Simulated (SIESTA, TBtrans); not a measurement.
# Green-function transport: 5 layers of LiF(001) between ordered CoFe, Fe at both faces (100) leads (relaxed at zero bias, lead layers held), part 3 of 5

Which level of theory is enough for the transmission of 5 layers of LiF(001) between ordered CoFe, Fe at both faces (100) leads (relaxed at zero bias, lead layers held)? The current runs along the third cell vector; the first and last atoms are layers of the leads.

SIESTA 5.4.2 and TBtrans 5.4.2; PBE, numerical atomic orbitals (DZP), PseudoDojo norm-conserving files converted to PSML; other levels are named step by step (the session's first sound run).

So far. Step 2 (Relaxation with the leads held): The path lists 4 of the run's 5 geometries; the energy of the last one is missing from the table. From the first geometry to the last the energy changes by -0.0719 eV. Step 3 (The electrode): SIESTA lists orbital radii in bohr. The longest on the lead's atoms, 6.58 bohr, is 3.48 Å, so two such orbitals overlap up to 6.96 Å; the nearest atoms of layers two apart are 10.20 Å apart.

### Step 4. Self-consistent junction, 0 V, case PBE, DZP, periodic

This step: PBE, numerical atomic orbitals (DZP), PseudoDojo norm-conserving files converted to PSML; periodic run of the junction (SIESTA 5.4.2).

System of this step: 5 layers of LiF(001) between ordered CoFe, Fe at both faces (100) leads as built, then relaxed. The cell holds 27 atoms: 8 Co, 9 Fe, 5 F and 5 Li. Cell: a = 2.857 Å, b = 2.857 Å, c = 35.556 Å, α = 90.0°, β = 90.0°, γ = 90.0°. Regions: left electrode layer, 6 atoms (3 Co and 3 Fe); scattering region, 15 atoms (2 Co, 3 Fe, 5 F and 5 Li); right electrode layer, 6 atoms (3 Co and 3 Fe). The structure's axis is c.

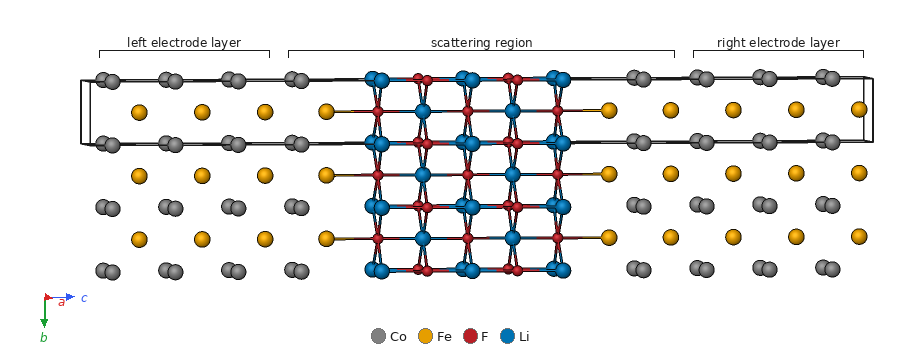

The cell of this step (cobalt grey, iron orange, fluorine red, lithium blue). 1×3×1 cells are drawn. Some periodic images of atoms are drawn too.

The junction runs as a periodic cell, and its Hamiltonian is saved for the transmission.

Contents of DEV.fdf:

```
SystemLabel DEV
NumberOfAtoms 27
NumberOfSpecies 4
%block ChemicalSpeciesLabel
  1 27 Co
  2 26 Fe
  3 9 F
  4 3 Li
%endblock ChemicalSpeciesLabel
LatticeConstant 1.0 Ang
%block LatticeVectors
  2.857000 0.000000 0.000000
  0.000000 2.857000 0.000000
  0.000000 0.000000 35.556000
%endblock LatticeVectors
AtomicCoordinatesFormat Ang
%block AtomicCoordinatesAndAtomicSpecies
  0.000000 0.000000 0.714250 1
  1.428500 1.428500 2.142750 2
  0.000000 0.000000 3.571250 1
  1.428500 1.428500 4.999750 2
  0.000000 0.000000 6.428250 1
  1.428500 1.428500 7.856750 2
  0.000000 0.000000 9.295366 1
  1.428500 1.428500 10.641958 2
  1.428500 1.428500 12.981768 3
  0.000000 0.000000 12.945598 4
  0.000000 0.000000 15.015964 3
  1.428500 1.428500 15.025683 4
  1.428500 1.428500 17.063784 3
  0.000000 0.000000 17.063847 4
  0.000000 0.000000 19.111682 3
  1.428500 1.428500 19.101703 4
  1.428500 1.428500 21.143927 3
  -0.000000 -0.000000 21.182611 4
  1.428500 1.428500 23.484126 2
  0.000000 -0.000000 24.833306 1
  1.428500 1.428500 26.286357 2
  0.000000 0.000000 27.699250 1
  1.428500 1.428500 29.127750 2
  0.000000 0.000000 30.556250 1
  1.428500 1.428500 31.984750 2
  0.000000 0.000000 33.413250 1
  1.428500 1.428500 34.841750 2
%endblock AtomicCoordinatesAndAtomicSpecies
%block DM.InitSpin
  1 1.80
  2 2.60
  3 1.80
  4 2.60
  5 1.80
  6 2.60
  7 1.80
  8 2.60
  19 2.60
  20 1.80
  21 2.60
  22 1.80
  23 2.60
  24 1.80
  25 2.60
  26 1.80
  27 2.60
%endblock DM.InitSpin
XC.Functional GGA
XC.Authors PBE
PAO.BasisSize DZP
PAO.EnergyShift 0.01 Ry
PAO.SplitNorm 0.15
Mesh.Cutoff 300 Ry
ElectronicTemperature 300 K
Spin polarized
MaxSCFIterations 200
SCF.MustConverge true
SCF.DM.Tolerance 0.0001
SCF.H.Tolerance 0.001 eV
SCF.Mixer.Method Pulay
SCF.Mixer.Weight 0.05
SCF.Mixer.History 10
WriteMullikenPop 1
PAO.Polarization.NonPerturbative true
%block kgrid.MonkhorstPack
  10 0 0 0.0
  0 10 0 0.0
  0 0 2 0.0
%endblock kgrid.MonkhorstPack
%block TS.Elecs
  Left
  Right
%endblock TS.Elecs
%block TS.Elec.Left
  HS ELEC.TSHS
  DM-init bulk
  chemical-potential Left
  semi-inf-direction -A3
  electrode-position 1
  bulk true
  Eta 0.0001 eV
  Out-of-core false
  tbt.Out-of-core false
%endblock TS.Elec.Left
%block TS.Elec.Right
  HS ELEC.TSHS
  DM-init bulk
  chemical-potential Right
  semi-inf-direction +A3
  electrode-position end -1
  bulk true
  Eta 0.0001 eV
  Out-of-core false
  tbt.Out-of-core false
%endblock TS.Elec.Right
%block TS.ChemPots
  Left
  Right
%endblock TS.ChemPots
%block TS.ChemPot.Left
  mu V/2
  contour.eq
    begin
      C-Left
      T-Left
    end
%endblock TS.ChemPot.Left
%block TS.Contour.C-Left
  part circle
  from -120.0 eV + V/2 to -10 kT + V/2
  points 40
  method g-legendre
%endblock TS.Contour.C-Left
%block TS.Contour.T-Left
  part tail
  from prev to inf
  points 10
  method g-fermi
%endblock TS.Contour.T-Left
%block TS.ChemPot.Right
  mu -V/2
  contour.eq
    begin
      C-Right
      T-Right
    end
%endblock TS.ChemPot.Right
%block TS.Contour.C-Right
  part circle
  from -120.0 eV - V/2 to -10 kT - V/2
  points 40
  method g-legendre
%endblock TS.Contour.C-Right
%block TS.Contour.T-Right
  part tail
  from prev to inf
  points 10
  method g-fermi
%endblock TS.Contour.T-Right
TS.Elecs.Neglect.Principal true
TS.Contours.Eq.Pole 2.5 eV
%block TS.Contours.nEq
  neq
%endblock TS.Contours.nEq
%block TS.Contour.nEq.neq
  part line
  from -|V|/2 - 5 kT to |V|/2 + 5 kT
  delta 0.02 eV
  method mid-rule
%endblock TS.Contour.nEq.neq
Diag.ParallelOverK true
SaveElectrostaticPotential true
DM.UseSaveDM true
SolutionMethod diagon
TS.HS.Save true
```

On the command line:

```sh
OMP_NUM_THREADS=1 mpirun -n 4 siesta DEV.fdf > periodic.scf0.out
```

Output:

```text
[set-up: chosen lines alone; mixer, timer, moment and ruler lines and repeats of a warning are left out throughout]
                           *  WELCOME TO SIESTA  *
reinit: Reading from file DEV.fdf
reinit: System Label: DEV
Semicore shell(s) with  8 electrons included in the valence for Co
Semicore shell(s) with  8 electrons included in the valence for Fe
Semicore shell(s) with  2 electrons included in the valence for Li
# WARNING: This information might be incomplete!
siesta: System type = bulk
initatomlists: Number of atoms, orbitals, and projectors:     27   418   411
redata: Spin configuration                          = collinear
redata: Mesh Cutoff                                 =   300.0000 Ry
redata: Max. number of SCF Iter                     =      200
Total number of electrons:   330.000000
siesta: k-grid: Number of k-points = 116
Attempting to read DM from file... Failed...
InitMesh: MESH = 30 x 30 x 384 = 345600
InitMesh: Mesh cutoff (required, used) =   300.000   304.736 Ry
[...]
iscf     Eharris(eV)        E_KS(eV)     FreeEng(eV)     dDmax    Ef(eV) dHmax(eV)
   scf:    1   -66963.654738   -67894.706910   -67894.739068  0.635247 -1.964774172.941764
   scf:    2    25951.612615   -38636.300702   -38636.329666  1.153127 -4.603372**********
   scf:    3   -31830.367113   -63463.440897   -63463.506972  1.169681 -3.230654705.783378
   scf:    4   -67215.275410   -67929.125798   -67929.180992  0.648204 -3.372718138.509297
   scf:    5   -67176.509427   -67910.919774   -67910.968090  0.485709 -3.663614202.629793
   scf:    6   -68249.204438   -68268.382319   -68268.418048  0.304155 -3.671870 65.709637
   scf:    7   -68316.390639   -68317.280872   -68317.311134  0.206228 -3.834588 20.969489
   scf:    8   -68322.826080   -68323.164029   -68323.194391  0.100351 -3.932357 15.786396
   scf:    9   -68315.333505   -68325.216703   -68325.247892  0.135844 -4.256494 26.194293
   scf:   10   -68262.536903   -68321.186468   -68321.214215  0.168820 -4.928622 43.287563
   scf:   11   -68340.285049   -68331.977483   -68332.007650  0.056701 -4.908967 31.432528
   scf:   12   -68316.737957   -68336.620111   -68336.655171  0.126355 -4.825310 17.367325
   scf:   13   -68342.124890   -68340.222697   -68340.256755  0.045617 -4.815425  9.778974
   scf:   14   -68341.561992   -68341.160594   -68341.193878  0.020404 -4.766622  4.887209
   scf:   15   -68341.452831   -68341.342573   -68341.375370  0.005230 -4.756543  2.152709
   scf:   16   -68341.411175   -68341.381641   -68341.414159  0.001969 -4.748693  1.184080
   scf:   17   -68341.430549   -68341.410906   -68341.442980  0.003481 -4.735690  0.311276
   scf:   18   -68341.448319   -68341.430149   -68341.461808  0.004032 -4.726939  0.526536
   scf:   19   -68341.512635   -68341.471288   -68341.502141  0.010125 -4.708071  0.627152
   scf:   20   -68341.560031   -68341.514637   -68341.544656  0.015050 -4.679820  0.302146
   scf:   21   -68341.526318   -68341.520692   -68341.550576  0.002882 -4.675465  0.121730
   scf:   22   -68341.531595   -68341.526092   -68341.555840  0.002701 -4.670033  0.095407
   scf:   23   -68341.534379   -68341.530451   -68341.560019  0.003071 -4.664851  0.253798
   scf:   24   -68341.541105   -68341.535526   -68341.564774  0.004845 -4.661077  0.155440
   scf:   25   -68341.536834   -68341.536298   -68341.565457  0.001010 -4.660922  0.043889
   scf:   26   -68341.536919   -68341.536608   -68341.565705  0.000572 -4.659182  0.046448
   scf:   27   -68341.536973   -68341.536806   -68341.565859  0.000372 -4.658424  0.046345
   scf:   28   -68341.537272   -68341.537040   -68341.566027  0.000591 -4.656909  0.026354
   scf:   29   -68341.537352   -68341.537194   -68341.566118  0.000559 -4.655281  0.014454
   scf:   30   -68341.537278   -68341.537237   -68341.566148  0.000225 -4.655063  0.017634
   scf:   31   -68341.537309   -68341.537274   -68341.566183  0.000458 -4.655333  0.007625
   scf:   32   -68341.537289   -68341.537282   -68341.566187  0.000096 -4.655248  0.008207
   scf:   33   -68341.537298   -68341.537290   -68341.566191  0.000053 -4.655076  0.004421
   scf:   34   -68341.537282   -68341.537286   -68341.566191  0.000058 -4.655032  0.004936
   scf:   35   -68341.537302   -68341.537294   -68341.566194  0.000079 -4.654867  0.003605
   scf:   36   -68341.537331   -68341.537313   -68341.566200  0.000151 -4.654695  0.004450
   scf:   37   -68341.537378   -68341.537345   -68341.566209  0.000204 -4.654362  0.004630
   scf:   38   -68341.537388   -68341.537366   -68341.566213  0.000150 -4.654093  0.002214
   scf:   39   -68341.537373   -68341.537370   -68341.566213  0.000027 -4.654051  0.001749
   scf:   40   -68341.537369   -68341.537370   -68341.566213  0.000010 -4.654062  0.002118
   scf:   41   -68341.537372   -68341.537371   -68341.566213  0.000025 -4.654033  0.001160
   scf:   42   -68341.537377   -68341.537374   -68341.566213  0.000041 -4.653967  0.000672
SCF Convergence by DM+H criterion
max |DM_out - DM_in|         :     0.0000414585
max |H_out - H_in|      (eV) :     0.0006719749
SCF cycle converged after 42 iterations
[...]
siesta: E_KS(eV) =           -68341.5374
[...]
Max    0.193247    constrained
[...]
siesta: Final energy (eV):
siesta:  Band Struct. =  -11685.901760
siesta:       Kinetic =   31841.289729
siesta:       Hartree =  112661.336160
siesta:         Edftu =       0.000000
siesta:       Eso     =       0.000000
siesta:    Ext. field =       0.000000
siesta:         Exch. =  -10884.681557
siesta:         Corr. =    -569.100909
siesta:     Bulk bias =       0.000000
siesta:   Exch.-corr. =  -11453.782466
siesta:  Ion-electron = -258746.036932
siesta:       Ion-ion =   57355.656135
siesta:       Ekinion =       0.000000
siesta: D3 dispersion =       0.000000
siesta:         Total =  -68341.537374
siesta:         Fermi =      -4.653967
siesta: Atomic forces (eV/Ang):
siesta:      1    0.000000    0.000000    0.002243
siesta:      2   -0.000000    0.000000   -0.052453
siesta:      3    0.000000   -0.000000    0.022091
siesta:      4    0.000000    0.000000   -0.033430
siesta:      5    0.000000    0.000000    0.060293
siesta:      6    0.000000   -0.000000   -0.111812
siesta:      7    0.000000    0.000000   -0.133109
siesta:      8   -0.000000   -0.000000    0.033678
siesta:      9   -0.000000   -0.000000   -0.010252
siesta:     10    0.000000    0.000000   -0.046616
siesta:     11   -0.000000   -0.000000    0.018837
siesta:     12   -0.000000    0.000000   -0.004249
siesta:     13   -0.000000    0.000000   -0.000839
siesta:     14    0.000000    0.000000    0.002560
siesta:     15   -0.000000   -0.000000   -0.022331
siesta:     16    0.000000    0.000000    0.007099
siesta:     17    0.000000    0.000000    0.014229
siesta:     18    0.000000   -0.000000    0.034809
siesta:     19   -0.000000   -0.000000    0.071537
siesta:     20    0.000000   -0.000000    0.193247
siesta:     21    0.000000   -0.000000   -0.058148
siesta:     22    0.000000    0.000000    0.043057
siesta:     23    0.000000    0.000000    0.071566
siesta:     24   -0.000000   -0.000000   -0.033285
siesta:     25   -0.000000   -0.000000    0.012418
siesta:     26    0.000000   -0.000000   -0.032305
siesta:     27   -0.000000   -0.000000   -0.023619
siesta: ----------------------------------------
siesta:    Tot    0.000000   -0.000000    0.025213
[...]
WARNING: BASIS_ENTHALPY and BASIS_HARRIS_ENTHALPY files are deprecated. They will be removed in future releases.
[...]
Mulliken Atomic Populations:
Atom #   charge [q] valence [e]      Sz [e]  Species
     1    -0.007570   17.007570    1.736159  Co
     2     0.007427   15.992573    2.918187  Fe
     3    -0.009208   17.009208    1.732391  Co
     4     0.009757   15.990243    2.924676  Fe
     5    -0.008305   17.008305    1.727305  Co
     6     0.022806   15.977194    2.910115  Fe
     7    -0.178702   17.178702    1.713375  Co
     8     0.314183   15.685817    3.095231  Fe
     9    -0.333867    7.333867    0.021431  F
    10     0.159306    2.840694   -0.028162  Li
    11    -0.388938    7.388938    0.000385  F
    12     0.418259    2.581741    0.003891  Li
    13    -0.392226    7.392226    0.000008  F
    14     0.374520    2.625480    0.002520  Li
    15    -0.388968    7.388968    0.000387  F
    16     0.418337    2.581663    0.004003  Li
    17    -0.334209    7.334209    0.021675  F
    18     0.158387    2.841613   -0.028089  Li
    19     0.315530   15.684470    3.097563  Fe
    20    -0.177939   17.177939    1.712490  Co
    21     0.022486   15.977514    2.909762  Fe
    22    -0.010488   17.010488    1.727813  Co
    23     0.011599   15.988401    2.923558  Fe
    24    -0.010280   17.010280    1.733107  Co
    25     0.008542   15.991458    2.918080  Fe
    26    -0.008253   17.008253    1.735970  Co
    27     0.007815   15.992185    2.923528  Fe
-------------------------------------------
 Total     0.000000               40.437359
[...]
Job completed
Job completed
```

Elapsed: 13 min, on 4 MPI ranks of Arm Neoverse V1, shared host; peak memory 1.3 GiB.

This step gave:

| Quantity | Value |
| --- | --- |
| free energy | -68341.5662 eV |
| Fermi energy | -4.654 eV |
| orbitals | 418 |

Mulliken moment by element, in μB:

```
element  atoms   mean  spread (r.m.s.)  least  largest
     Co      8   1.73             0.01   1.71     1.74
     Fe      9   2.96             0.07   2.91     3.10
      F      5   0.01             0.01   0.00     0.02
     Li      5  -0.01             0.02  -0.03     0.00
```

The atoms farthest from the mean of their element:

```
atom        x, y, z (Å)  Mulliken moment (μB)
Fe19  1.43, 1.43, 23.48                  3.10
 Fe8  1.43, 1.43, 10.64                  3.10
Fe21  1.43, 1.43, 26.29                  2.91
 Fe6   1.43, 1.43, 7.86                  2.91
 Fe2   1.43, 1.43, 2.14                  2.92
Fe25  1.43, 1.43, 31.98                  2.92
Fe23  1.43, 1.43, 29.13                  2.92
 Fe4   1.43, 1.43, 5.00                  2.92
```

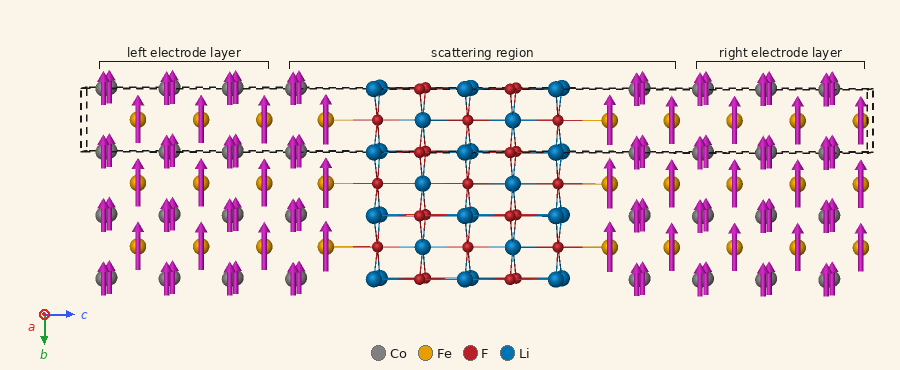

Mulliken moment as arrows, the longest 3.10 μB. Up and down stand for the sign. Arrows give size and sign along the axis of quantisation, drawn up and down the page. 1×3×1 cells are drawn. Some periodic images of atoms are drawn too.

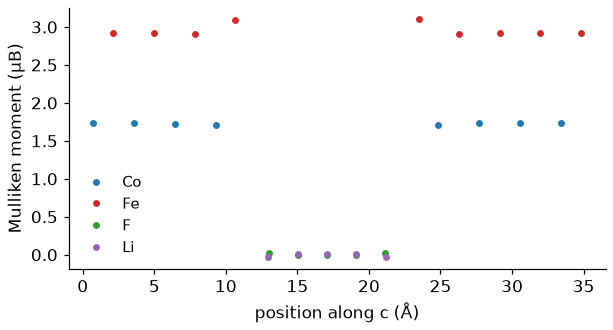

Mulliken moment along the cell.

This run is periodic; the leads' self-energies come in only at the next step.

(Part 3 of 5 ends here.)

[Logs are printed without paths, hosts, clocks, repeated set-up lines and the standing remarks that a program may print on its own settings, such as how far it seeks lower states.]

[Hosts, paths, dates, database ids (printed as entryN), source tags and the programs' standing remarks are cut or masked in the printed files.]

[The hand estimate by Mott's formula is printed only where it lies within 25 % of the full integral.]
